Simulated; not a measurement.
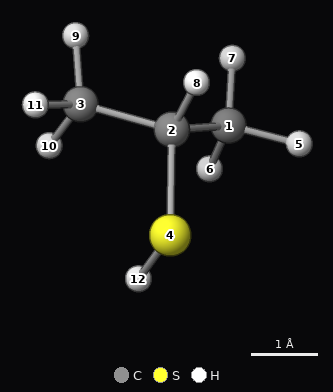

C$_{3}$H$_{8}$S (coarse preliminary run), before the relaxation. A ball-and-stick model, seen at a tilt.

The start comes from a force field.

Level of theory: RKS PBE-D4/def2-SVP.

Input
```yaml
crystal:
  periodic: [false, false, false]
  atoms:
    - {symbol: C, position_ang: [-0.690800, 0.843900, -0.635500]}
    - {symbol: C, position_ang: [0.229600, -0.273000, -0.465200]}
    - {symbol: C, position_ang: [0.953500, -0.159700, 0.842300]}
    - {symbol: S, position_ang: [-0.600700, -1.840600, -0.530100]}
    - {symbol: H, position_ang: [-1.264100, 0.812700, -1.623200]}
    - {symbol: H, position_ang: [-1.486000, 0.942500, 0.152800]}
    - {symbol: H, position_ang: [-0.173500, 1.845000, -0.636000]}
    - {symbol: H, position_ang: [0.991600, -0.252200, -1.296400]}
    - {symbol: H, position_ang: [1.562300, 0.789600, 0.934400]}
    - {symbol: H, position_ang: [0.308900, -0.162900, 1.739400]}
    - {symbol: H, position_ang: [1.688800, -0.984300, 0.999000]}
    - {symbol: H, position_ang: [-1.442700, -1.616200, 0.552400]}
basis:
  gaussian: {orbitals: def2-SVP}
hamiltonian: {xc: pbe, dispersion: d4}
relax: {f_tol: 0.03, max_steps: 200}
```

Predict the outcome.

Answer. The largest move after the best rigid fit is that of H12, 0.10 Å. By element the largest moves are H 0.10 Å, C 0.08 Å, S 0.07 Å. Among the contacts that change: C2–S4 1.775 → 1.851 Å, C1–C2 1.457 → 1.529 Å, C1–H5 1.142 → 1.107 Å, C2–C3 1.499 → 1.529 Å. Among the angles between lasting bonds that change: S4–C2–H8 107.8° → 101.7°, C2–C1–H6 115.6° → 110.7°, C2–C3–H10 115.2° → 110.7°. Over 4 geometry steps the energy falls by 6.61 kcal/mol. The largest force component goes from 2.7 to 0.016 eV/Å.

Final geometry:

```xyz
12

C    -0.7263    0.9116   -0.6532
C     0.2313   -0.2578   -0.4238
C     1.0101   -0.1418    0.8866
S    -0.6289   -1.8906   -0.5708
H    -1.2634    0.8111   -1.6160
H    -1.4849    0.9634    0.1563
H    -0.1745    1.8759   -0.6565
H     0.9523   -0.3062   -1.2700
H     1.5952    0.8023    0.9131
H     0.3187   -0.1310    1.7556
H     1.7080   -0.9910    1.0184
H    -1.4607   -1.7011    0.4943
```

The end point in the same view:

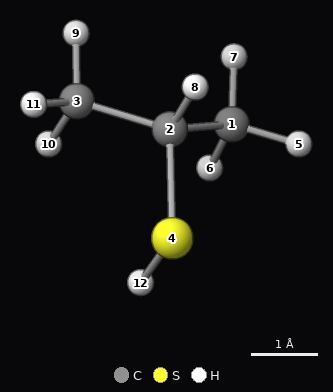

The run behind this (12 atoms in its input) took 3.8 s of wall time on 4 threads (processor not recorded). The program was a development build.
